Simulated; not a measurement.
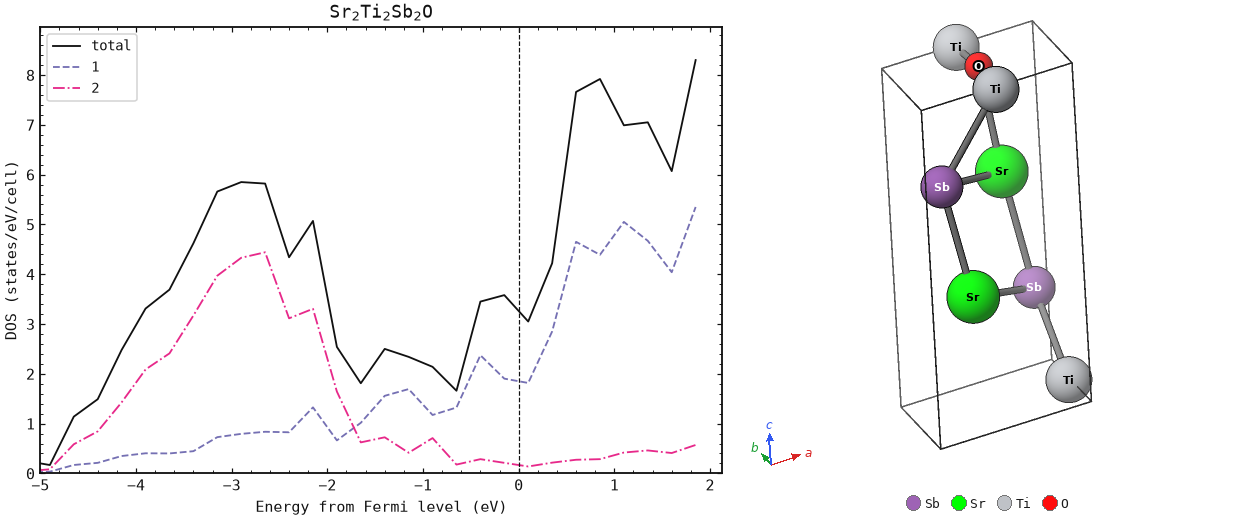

Density of states, beside the structure. Energies are counted from the Fermi level. The partial curves are projected on Löwdin-orthogonalised atomic shells.

System: Sr₂Ti₂Sb₂O, space group P1 (No. 1), 7 atoms in the cell.

Computed with an electronic-structure code: DFT with r2SCAN, PAW plane waves, spin-orbit coupling, 4×4×2 k mesh, Fermi-Dirac smearing of 0.1 eV.

Q: The numbered curves are projections. Which is which? The candidates: Sb 5p, Ti 3d.

A: 1 is Ti 3d; 2 is Sb 5p.

Q: Metal or insulator, and how many states lie at the Fermi level?

A: It is a metal. The density of states at the Fermi level is about 3.3 per eV and cell (mean within 0.25 eV), or 0.47 per atom.

The run is magnetic, with a net spin moment of 3.9 μB a cell, so time reversal doesn't pair the spinor levels. The structure was built from a prototype or by substitution, so it need not be a known phase. The atoms aren't at rest in this cell (largest force 1.4 eV/Å), so the relaxed material can differ.

Run time: the run behind this (7 atoms in its input) needed 2 min of wall time on 4 threads (processor not recorded). The program was a development build.
